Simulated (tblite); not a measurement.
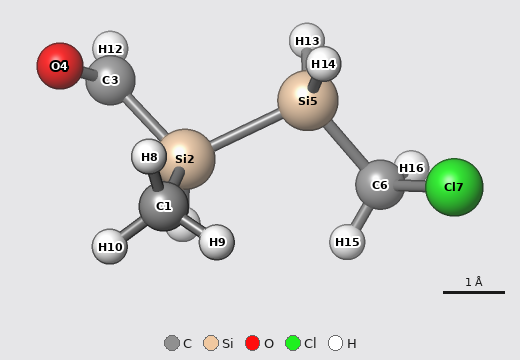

*The input geometry (ball-and-stick view, seen at a tilt; atoms are numbered from 1 in the order of the input).*

Bond lengths as drawn: C–Cl 1.77 Å, C–H 1.09 to 1.13 Å, C–O 1.22 Å, C–Si 1.84 to 1.88 Å, H–Si 1.45 to 1.49 Å and Si–Si 2.26 Å.

**Geometry relaxation, with input and output: C$_{3}$H$_{9}$ClOSi$_{2}$ (part 1 of 3)**

The run: geometry relaxation of C$_{3}$H$_{9}$ClOSi$_{2}$. Method and program: GFN2-xTB geometry optimisation, gas phase (tblite 0.8.0).

It belongs to a series of runs on one base structure; here: H on Si replaced by CHO.

The input:
```
{"job": {"kind": "relax", "xc": "GFN2-xTB", "basis": "xTB"}, "charge": 0, "multiplicity": 1}
C     -1.542600    -1.372700     0.452500
Si    -0.793700     0.187600    -0.267300
C     -1.905600     1.622700     0.006300
O     -2.931100     1.415400     0.639900
Si     1.164000     0.640200     0.761800
C      2.431000    -0.411600    -0.137300
Cl     3.296800    -1.393000     1.057700
H     -1.957700    -1.099100     1.437100
H     -0.765000    -2.157200     0.501400
H     -2.355500    -1.652500    -0.281300
H     -0.566600    -0.041700    -1.712700
H     -1.675000     2.606100    -0.401600
H      1.416900     2.086900     0.522300
H      1.086600     0.309500     2.168100
H      1.932900    -1.020100    -0.909300
H      3.157100     0.288500    -0.581500
```

The first line tells a small driver script what to run in tblite; the rest is the geometry in Å.

Hardware: 1 CPU thread, shared host.

Launched with:
```bash
OMP_NUM_THREADS=1 python <driver script> task.json out
```

Log:
```
step      E/eV     max force
  0    -625.73362    1.871
  1    -625.86795    1.891
  2    -625.97564    0.944
  3    -626.03661    0.670
  4    -626.11355    0.570
  5    -626.14075    0.542
  6    -626.16540    0.342
  7    -626.17741    0.322
  8    -626.19222    0.343
  9    -626.20396    0.266
 10    -626.21307    0.212
 11    -626.21976    0.243
 12    -626.22499    0.242
 13    -626.22847    0.148
 14    -626.23046    0.102
 15    -626.23216    0.122
 16    -626.23479    0.185
 17    -626.23851    0.249
 18    -626.24219    0.211
 19    -626.24454    0.123
 20    -626.24601    0.116
 21    -626.24725    0.095
 22    -626.24849    0.119
 23    -626.24959    0.090
 24    -626.25049    0.081
 25    -626.25133    0.075
 26    -626.25213    0.062
 27    -626.25278    0.056
 28    -626.25323    0.054
 29    -626.25361    0.060
 30    -626.25412    0.058
 31    -626.25475    0.063
 32    -626.25531    0.053
 33    -626.25568    0.043
 34    -626.25592    0.039
 35    -626.25618    0.043
 36    -626.25651    0.062
 37    -626.25691    0.069
 38    -626.25731    0.053
 39    -626.25768    0.047
 40    -626.25800    0.049
 41    -626.25834    0.052
 42    -626.25880    0.058
 43    -626.25951    0.091
 44    -626.26039    0.103
 45    -626.26114    0.077
 46    -626.26163    0.054
 47    -626.26206    0.057
 48    -626.26261    0.083
 49    -626.26343    0.119
 50    -626.26443    0.107
 51    -626.26551    0.078
 52    -626.26588    0.078
 53    -626.26649    0.097
 54    -626.26718    0.072
 55    -626.26765    0.274
 56    -626.26879    0.074
 57    -626.26940    0.073
 58    -626.27002    0.135
 59    -626.27058    0.078
 60    -626.27125    0.084
 61    -626.27254    0.245
 62    -626.27318    0.117
 63    -626.27378    0.056
 64    -626.27451    0.194
 65    -626.27532    0.162
 66    -626.27786    0.084
 67    -626.27964    0.241
 68    -626.28123    0.101
 69    -626.28200    0.187
 70    -626.28314    0.138
 71    -626.28454    0.089
 72    -626.28822    0.180
 73    -626.29224    0.238
 74    -626.29675    0.292
 75    -626.29887    0.760
 76    -626.28736    0.742
 77    -626.30760    0.228
 78    -626.31105    0.236
 79    -626.31622    0.407
 80    -626.32274    0.149
 81    -626.32621    0.102
 82    -626.33047    0.168
 83    -626.33180    0.163
 84    -626.33384    0.181
 85    -626.33849    0.226
 86    -626.34272    0.227
 87    -626.34537    0.155
 88    -626.34766    0.133
 89    -626.34896    0.187
 90    -626.35016    0.104
 91    -626.35103    0.107
 92    -626.35228    0.095
 93    -626.35317    0.121
 94    -626.35433    0.104
 95    -626.35592    0.098
 96    -626.35817    0.189
 97    -626.36036    0.156
 98    -626.36365    0.168
 99    -626.36747    0.147
100    -626.37018    0.116
101    -626.37264    0.094
102    -626.37379    0.079
103    -626.37452    0.074
104    -626.37507    0.060
105    -626.37601    0.062
106    -626.37686    0.065
107    -626.37781    0.060
108    -626.37832    0.051
109    -626.37856    0.033
110    -626.37870    0.039
111    -626.37881    0.035
112    -626.37890    0.029
113    -626.37897    0.025
114    -626.37903    0.023
115    -626.37911    0.024
116    -626.37926    0.026
117    -626.37953    0.044
118    -626.38000    0.060
119    -626.38069    0.072
120    -626.38143    0.067
121    -626.38201    0.048
122    -626.38232    0.042
123    -626.38253    0.037
124    -626.38276    0.051
125    -626.38298    0.037
126    -626.38315    0.046
127    -626.38329    0.043
128    -626.38346    0.037
129    -626.38367    0.041
130    -626.38394    0.041
131    -626.38429    0.050
132    -626.38467    0.053
133    -626.38499    0.070
134    -626.38519    0.040
135    -626.38531    0.074
136    -626.38541    0.047
137    -626.38554    0.033
138    -626.38570    0.031
139    -626.38585    0.026
140    -626.38607    0.035
141    -626.38637    0.053
142    -626.38681    0.082
143    -626.38738    0.104
144    -626.38807    0.109
145    -626.38880    0.129
146    -626.38915    0.115
147    -626.38942    0.259
148    -626.39027    0.064
149    -626.39067    0.062
150    -626.39201    0.161
151    -626.39269    0.076
152    -626.39387    0.057
153    -626.39521    0.232
154    -626.39531    0.213
155    -626.39627    0.078
156    -626.39676    0.137
157    -626.39744    0.122
158    -626.39791    0.129
159    -626.39861    0.084
160    -626.39936    0.072
161    -626.40016    0.055
162    -626.40049    0.039
163    -626.40066    0.035
164    -626.40078    0.028
165    -626.40101    0.076
166    -626.40120    0.091
167    -626.40151    0.092
168    -626.40181    0.061
169    -626.40214    0.035
170    -626.40246    0.034
171    -626.40273    0.031
172    -626.40288    0.049
173    -626.40305    0.028
174    -626.40321    0.057
175    -626.40341    0.041
176    -626.40357    0.043
177    -626.40375    0.045
178    -626.40395    0.037
179    -626.40427    0.030
180    -626.40465    0.032
181    -626.40502    0.032
182    -626.40523    0.049
183    -626.40534    0.109
184    -626.40549    0.028
185    -626.40557    0.021
186    -626.40562    0.020
187    -626.40566    0.028
188    -626.40569    0.030
189    -626.40571    0.031
190    -626.40572    0.024
191    -626.40574    0.011
192    -626.40576    0.011
193    -626.40577    0.014
194    -626.40579    0.013
195    -626.40580    0.009
```

Trajectory as extended XYZ (Å, eV, eV/Å), 30 of the 196 frames kept, from step=0 to step=195:
```
16
Properties=species:S:1:pos:R:3:forces:R:3 step=0 energy=-625.73362
C    -1.5426   -1.3727    0.4525   -0.6140  -0.0720  -0.6900
Si   -0.7937    0.1876   -0.2673    0.9530  -1.0020  -0.8960
C    -1.9056    1.6227    0.0063   -1.8180  -0.1310   0.4240
O    -2.9311    1.4154    0.6399    0.5450   0.7380  -0.2740
Si    1.1640    0.6402    0.7618   -0.4320   1.0760   0.3510
C     2.4310   -0.4116   -0.1373    0.3690   0.5020  -0.4520
Cl    3.2968   -1.3930    1.0577    0.1100  -0.3090  -0.1790
H    -1.9577   -1.0991    1.4371    0.0750  -0.6800  -0.5080
H    -0.7650   -2.1572    0.5014   -0.8050   0.2810   0.1850
H    -2.3555   -1.6525   -0.2813    0.6900  -0.1870   1.2260
H    -0.5666   -0.0417   -1.7127   -0.1480   0.1910  -0.0260
H    -1.6750    2.6061   -0.4016   -0.0710   0.5070   0.0190
H     1.4169    2.0869    0.5223    0.2850  -0.2820   0.2690
H     1.0866    0.3095    2.1681    0.2560   0.0560   0.3240
H     1.9329   -1.0201   -0.9093    0.6860  -0.0110   0.3480
H     3.1571    0.2885   -0.5815   -0.0820  -0.6760  -0.1220
16
Properties=species:S:1:pos:R:3:forces:R:3 step=7 energy=-626.17741
C    -1.5651   -1.3776    0.4148   -0.0690  -0.1240   0.0470
Si   -0.7882    0.1763   -0.3508   -0.0840  -0.3100   0.0260
C    -1.9944    1.6161   -0.0306   -0.0480   0.0080   0.1100
O    -2.9722    1.5132    0.6670   -0.1120  -0.0320   0.0290
Si    1.1451    0.7082    0.7999    0.0350   0.0230  -0.1660
C     2.4595   -0.3595   -0.1206    0.0660  -0.0540   0.0050
Cl    3.3137   -1.4327    1.0166    0.1080  -0.0130   0.0990
H    -1.9718   -1.1734    1.4048    0.0280   0.0840  -0.0840
H    -0.8442   -2.1859    0.5298   -0.0270   0.0560  -0.0830
H    -2.3856   -1.7456   -0.1933   -0.0430  -0.0760  -0.0130
H    -0.5870   -0.0153   -1.8063   -0.1070   0.1160   0.1120
H    -1.7071    2.6205   -0.3891    0.0270   0.1790  -0.1970
H     1.5014    2.1226    0.5841    0.1200  -0.0960   0.1900
H     1.1476    0.3393    2.2216    0.1060   0.1310  -0.1160
H     2.0268   -1.0278   -0.8612   -0.1200   0.0210  -0.0280
H     3.2138    0.2304   -0.6306    0.1200   0.0870   0.0680
16
Properties=species:S:1:pos:R:3:forces:R:3 step=13 energy=-626.22847
C    -1.5950   -1.4088    0.4049   -0.0670  -0.0310  -0.0290
Si   -0.8201    0.1504   -0.3410    0.0060   0.1480  -0.0020
C    -2.0117    1.6225   -0.0238    0.0150   0.0370  -0.0190
O    -2.9960    1.5405    0.6669   -0.0180  -0.0200   0.0130
Si    1.1519    0.7080    0.7623    0.0370   0.0250  -0.0030
C     2.4900   -0.3619   -0.1152    0.0550  -0.0110  -0.0540
Cl    3.3461   -1.4350    1.0281   -0.0270   0.0370   0.0040
H    -1.9796   -1.1701    1.3920   -0.0540  -0.0470   0.0620
H    -0.8620   -2.2016    0.5156    0.0250  -0.0520   0.0050
H    -2.4222   -1.8030   -0.1812    0.0160   0.0480  -0.0060
H    -0.6360    0.0288   -1.8025   -0.0790   0.0370   0.0430
H    -1.7289    2.6226   -0.4296   -0.0030  -0.0990  -0.0570
H     1.5684    2.1127    0.6579    0.0340   0.0130  -0.0410
H     1.1984    0.3917    2.1879   -0.0030  -0.0420   0.0700
H     2.0315   -1.0176   -0.8543    0.1060  -0.0160  -0.0280
H     3.2576    0.2296   -0.6119   -0.0440  -0.0270   0.0430
16
Properties=species:S:1:pos:R:3:forces:R:3 step=20 energy=-626.24601
C    -1.6097   -1.4137    0.4096   -0.0280  -0.0250  -0.0010
Si   -0.8243    0.1616   -0.3022    0.0060   0.0200  -0.0060
C    -2.0265    1.6219   -0.0180    0.0110  -0.0060  -0.0180
O    -3.0136    1.5559    0.6702    0.0110   0.0900  -0.0080
Si    1.1769    0.7099    0.7604   -0.0200  -0.0380  -0.0260
C     2.5092   -0.3680   -0.1239    0.0650   0.0300   0.0040
Cl    3.3498   -1.4191    1.0500    0.0000  -0.0200  -0.0020
H    -2.0097   -1.2105    1.3994   -0.0050  -0.0040   0.0410
H    -0.8789   -2.2117    0.5040    0.0140  -0.0310   0.0060
H    -2.4321   -1.7908   -0.1939    0.0190   0.0510  -0.0360
H    -0.7150    0.0783   -1.7731    0.0150  -0.0160   0.0060
H    -1.7515    2.5917   -0.4964   -0.1050  -0.0280   0.0410
H     1.6220    2.1102    0.6557   -0.0140  -0.0510  -0.0390
H     1.2176    0.3880    2.1903    0.0080  -0.0160  -0.0170
H     2.0974   -1.0323   -0.8837   -0.0030   0.0410   0.0600
H     3.2810    0.2375   -0.5923    0.0250   0.0020  -0.0050
16
Properties=species:S:1:pos:R:3:forces:R:3 step=27 energy=-626.25278
C    -1.6154   -1.4166    0.4155    0.0030   0.0170  -0.0040
Si   -0.8322    0.1691   -0.2848   -0.0070  -0.0290   0.0390
C    -2.0447    1.6286   -0.0150   -0.0010  -0.0140   0.0050
O    -3.0246    1.5836    0.6848    0.0210   0.0120   0.0140
Si    1.1859    0.6963    0.7527   -0.0280  -0.0030   0.0220
C     2.5385   -0.3611   -0.1185   -0.0150  -0.0130  -0.0010
Cl    3.3577   -1.4216    1.0588    0.0420  -0.0260   0.0180
H    -2.0233   -1.2352    1.4077    0.0030   0.0110  -0.0260
H    -0.8918   -2.2246    0.4999   -0.0130   0.0330  -0.0240
H    -2.4313   -1.7661   -0.2120   -0.0170  -0.0150   0.0130
H    -0.7386    0.0880   -1.7567    0.0230  -0.0200  -0.0080
H    -1.7906    2.5824   -0.5298   -0.0360   0.0140  -0.0030
H     1.6350    2.0889    0.6318   -0.0120   0.0510  -0.0210
H     1.2295    0.3763    2.1824    0.0050  -0.0080  -0.0070
H     2.1258   -1.0220   -0.8769    0.0000  -0.0160  -0.0380
H     3.3125    0.2431   -0.5839    0.0310   0.0060   0.0220
16
Properties=species:S:1:pos:R:3:forces:R:3 step=34 energy=-626.25592
C    -1.6265   -1.4137    0.4120    0.0060   0.0160   0.0040
Si   -0.8380    0.1746   -0.2741    0.0030  -0.0180   0.0090
C    -2.0566    1.6344   -0.0128   -0.0010  -0.0100   0.0090
O    -3.0199    1.5973    0.7103    0.0180  -0.0220   0.0270
Si    1.1914    0.6939    0.7506   -0.0040  -0.0260   0.0030
C     2.5535   -0.3655   -0.1128   -0.0030   0.0120   0.0090
Cl    3.3767   -1.4317    1.0604   -0.0290  -0.0180   0.0020
H    -2.0314   -1.2401    1.4063    0.0040  -0.0010  -0.0080
H    -0.9001   -2.2198    0.4850   -0.0150   0.0170  -0.0020
H    -2.4439   -1.7618   -0.2146   -0.0090   0.0080   0.0050
H    -0.7331    0.0784   -1.7437    0.0090   0.0040  -0.0250
H    -1.8290    2.5807   -0.5523    0.0060   0.0010  -0.0250
H     1.6248    2.0925    0.6077   -0.0110  -0.0100   0.0100
H     1.2400    0.3666    2.1789    0.0100   0.0260  -0.0120
H     2.1486   -1.0182   -0.8842    0.0190  -0.0050   0.0090
H     3.3358    0.2413   -0.5606   -0.0040   0.0280  -0.0140
16
Properties=species:S:1:pos:R:3:forces:R:3 step=40 energy=-626.25800
C    -1.6375   -1.4064    0.4091    0.0010  -0.0170   0.0020
Si   -0.8383    0.1741   -0.2753    0.0030  -0.0050  -0.0390
C    -2.0578    1.6314   -0.0100   -0.0030   0.0000  -0.0090
O    -2.9977    1.5944    0.7433    0.0230   0.0030   0.0140
Si    1.1910    0.6849    0.7477    0.0180   0.0120   0.0020
C     2.5649   -0.3649   -0.1091   -0.0090  -0.0050  -0.0040
Cl    3.3709   -1.4482    1.0626   -0.0100   0.0370  -0.0090
H    -2.0358   -1.2386    1.4064    0.0040   0.0160   0.0070
H    -0.9099   -2.2107    0.4733   -0.0080  -0.0400   0.0110
H    -2.4593   -1.7530   -0.2127    0.0000   0.0180  -0.0050
H    -0.7209    0.0742   -1.7452   -0.0080   0.0110  -0.0030
H    -1.8576    2.5702   -0.5746   -0.0060  -0.0200   0.0020
H     1.6071    2.0884    0.5976    0.0030  -0.0090  -0.0010
H     1.2536    0.3761    2.1776   -0.0010   0.0020   0.0170
H     2.1747   -1.0173   -0.8877   -0.0110   0.0300  -0.0200
H     3.3451    0.2542   -0.5469    0.0050  -0.0340   0.0350
16
Properties=species:S:1:pos:R:3:forces:R:3 step=47 energy=-626.26206
C    -1.6528   -1.4026    0.4035   -0.0070  -0.0040  -0.0200
Si   -0.8322    0.1620   -0.2918    0.0020   0.0260  -0.0150
C    -2.0573    1.6144   -0.0076    0.0550   0.0060  -0.0120
O    -2.9282    1.5950    0.8252   -0.0090  -0.0060   0.0240
Si    1.1905    0.6723    0.7469   -0.0080   0.0490  -0.0170
C     2.5782   -0.3609   -0.1043    0.0300   0.0080   0.0030
Cl    3.3501   -1.4621    1.0702   -0.0170  -0.0470   0.0100
H    -2.0364   -1.2210    1.4046    0.0130   0.0110  -0.0060
H    -0.9488   -2.2283    0.4603   -0.0140  -0.0260   0.0020
H    -2.4917   -1.7198   -0.2110   -0.0030  -0.0190   0.0050
H    -0.7076    0.0766   -1.7644   -0.0230  -0.0100   0.0430
H    -1.9252    2.5321   -0.6237    0.0030  -0.0290  -0.0070
H     1.5814    2.0795    0.5756    0.0190   0.0280  -0.0130
H     1.2794    0.3991    2.1828   -0.0270  -0.0260   0.0010
H     2.2148   -0.9892   -0.9153   -0.0160   0.0100   0.0160
H     3.3783    0.2619   -0.4951    0.0020   0.0320  -0.0130
```

The GFN2-xTB geometry optimisation behind this (16 atoms in its input) needed 1.4 s (wall time) on one thread of Intel Xeon 6975P-C, with a peak memory of 0.18 GiB. The machine was shared with other jobs, which can slow a run.
